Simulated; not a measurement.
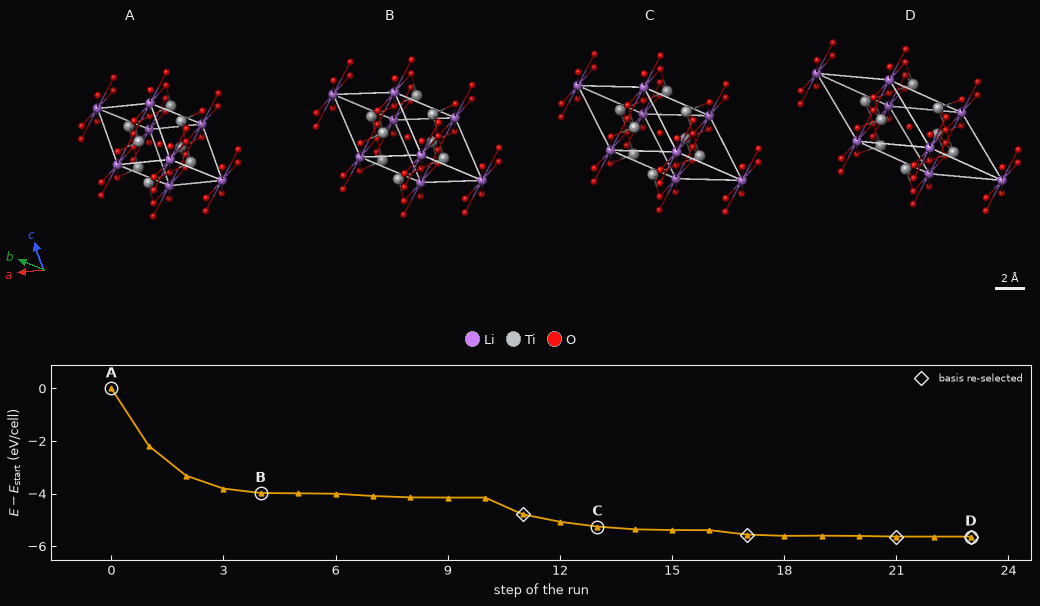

Frames of a relaxation of crystalline LiTi2O4 (a generated structure, set up in R-3m) (coarse preliminary run), marked on the history of the run. A ball-and-stick model of the cell of the calculation, seen from a free direction.

Method: DFT PBE, scalar-relativistic, plane waves, PAW. Settings: plane-wave cutoff 420 eV; k-point mesh 6 × 6 × 6; occupations gaussian; smearing width 0.1 eV; collinear spin; cell and atoms relaxed; force threshold 0.04 eV/Å; at most 70 steps.

What happens along the run?

Answer. The largest moves relative to the cell, 0.18 Å, are those of Ti atoms. O and Li stay in place. The drawn cell changes as follows: a = b = c 4.457 → 5.824 Å (+30.7 %), α 67.6° → 50.1°, β 67.6° → 50.1°, γ 67.6° → 50.1°; the volume changes by +47.0 %. Among the contacts that change: Li–Ti 2.566 → 3.997 Å, O–Ti 1.665 → 1.789 Å, Li–O 2.481 → 2.466 Å. Among the angles between lasting bonds that change: O–Ti–O 96.3° → 87.1°. The space group stays R-3m (No. 166). Over 19 accepted moves (23 points after the start) the energy falls by 5.633 eV per cell of the calculation. The largest force component goes from 5.1 to 0.033 eV/Å. Pressure: 60.40 GPa at the start and 0.17 GPa at the end. At 4 points the geometry stayed and the basis and grid were re-selected for the new cell (energy shift of 0.634 eV per cell of the calculation at most each time). The run may lie on a higher electronic state than the lowest, so the end point isn't shown to be the ground-state structure. From step 0 to 4: Ti atoms move most (0.08 Å), volume +32.4 %, energy −3.976 eV per cell of the calculation. From step 4 to 13: volume +4.3 %, energy −1.274 eV per cell of the calculation. From step 13 to 23: Ti atoms move most (0.07 Å), volume +6.4 %, energy −0.383 eV per cell of the calculation.

```json
{"step": "0", "E − E(0), meV/atom": "0.00", "largest force component, eV/Å": "5.0670", "pressure, GPa": "60.40", "volume, Å³/atom": "10.400", "note": ""}
{"step": "1", "E − E(0), meV/atom": "-311.18", "largest force component, eV/Å": "2.2893", "pressure, GPa": "33.40", "volume, Å³/atom": "11.452", "note": ""}
{"step": "2", "E − E(0), meV/atom": "-473.69", "largest force component, eV/Å": "0.3229", "pressure, GPa": "15.05", "volume, Å³/atom": "12.426", "note": ""}
{"step": "3", "E − E(0), meV/atom": "-543.75", "largest force component, eV/Å": "0.1712", "pressure, GPa": "5.63", "volume, Å³/atom": "13.200", "note": ""}
{"step": "4", "E − E(0), meV/atom": "-567.95", "largest force component, eV/Å": "0.0695", "pressure, GPa": "0.37", "volume, Å³/atom": "13.769", "note": ""}
{"step": "5", "E − E(0), meV/atom": "-569.45", "largest force component, eV/Å": "0.1349", "pressure, GPa": "-0.59", "volume, Å³/atom": "13.809", "note": ""}
{"step": "6", "E − E(0), meV/atom": "-571.76", "largest force component, eV/Å": "0.0985", "pressure, GPa": "-1.48", "volume, Å³/atom": "13.707", "note": ""}
{"step": "7", "E − E(0), meV/atom": "-584.15", "largest force component, eV/Å": "0.4370", "pressure, GPa": "-3.16", "volume, Å³/atom": "13.137", "note": ""}
{"step": "8", "E − E(0), meV/atom": "-591.48", "largest force component, eV/Å": "0.3647", "pressure, GPa": "2.13", "volume, Å³/atom": "13.037", "note": ""}
{"step": "9", "E − E(0), meV/atom": "-592.59", "largest force component, eV/Å": "0.0410", "pressure, GPa": "0.11", "volume, Å³/atom": "13.252", "note": ""}
{"step": "10", "E − E(0), meV/atom": "-592.53", "largest force component, eV/Å": "0.0111", "pressure, GPa": "0.10", "volume, Å³/atom": "13.329", "note": ""}
{"step": "11", "E − E(0), meV/atom": "-683.17", "largest force component, eV/Å": "0.0254", "pressure, GPa": "7.39", "volume, Å³/atom": "13.329", "note": "same geometry, new basis"}
{"step": "12", "E − E(0), meV/atom": "-724.00", "largest force component, eV/Å": "0.2796", "pressure, GPa": "5.24", "volume, Å³/atom": "13.899", "note": ""}
{"step": "13", "E − E(0), meV/atom": "-750.01", "largest force component, eV/Å": "0.0980", "pressure, GPa": "1.99", "volume, Å³/atom": "14.364", "note": ""}
{"step": "14", "E − E(0), meV/atom": "-765.08", "largest force component, eV/Å": "0.0222", "pressure, GPa": "0.66", "volume, Å³/atom": "14.616", "note": ""}
{"step": "15", "E − E(0), meV/atom": "-769.09", "largest force component, eV/Å": "0.1637", "pressure, GPa": "-0.51", "volume, Å³/atom": "14.537", "note": ""}
{"step": "16", "E − E(0), meV/atom": "-769.56", "largest force component, eV/Å": "0.0115", "pressure, GPa": "0.07", "volume, Å³/atom": "14.596", "note": ""}
{"step": "17", "E − E(0), meV/atom": "-793.32", "largest force component, eV/Å": "0.0251", "pressure, GPa": "1.45", "volume, Å³/atom": "14.596", "note": "same geometry, new basis"}
{"step": "18", "E − E(0), meV/atom": "-800.46", "largest force component, eV/Å": "0.0604", "pressure, GPa": "0.54", "volume, Å³/atom": "15.029", "note": ""}
{"step": "19", "E − E(0), meV/atom": "-799.43", "largest force component, eV/Å": "0.0071", "pressure, GPa": "-0.41", "volume, Å³/atom": "15.471", "note": ""}
{"step": "20", "E − E(0), meV/atom": "-800.96", "largest force component, eV/Å": "0.0050", "pressure, GPa": "-0.05", "volume, Å³/atom": "15.255", "note": ""}
{"step": "21", "E − E(0), meV/atom": "-804.46", "largest force component, eV/Å": "0.0043", "pressure, GPa": "0.09", "volume, Å³/atom": "15.255", "note": "same geometry, new basis"}
{"step": "22", "E − E(0), meV/atom": "-804.55", "largest force component, eV/Å": "0.0334", "pressure, GPa": "0.17", "volume, Å³/atom": "15.288", "note": ""}
{"step": "23", "E − E(0), meV/atom": "-804.67", "largest force component, eV/Å": "0.0332", "pressure, GPa": "0.17", "volume, Å³/atom": "15.288", "note": "same geometry, new basis"}
```

Run time: the PBE cell relaxation behind this (7 atoms in its input) took 6.8 min (wall time) on one thread of Intel Xeon Platinum 8488C (Sapphire Rapids), with a peak memory of 0.58 GiB. The command was `dft run input.yaml --threads 1 --pin off --max-ram 2560MiB --backend cpu --events-out ev --progress --plain --runs-dir out`. The host was shared with other jobs. The program was a development build.
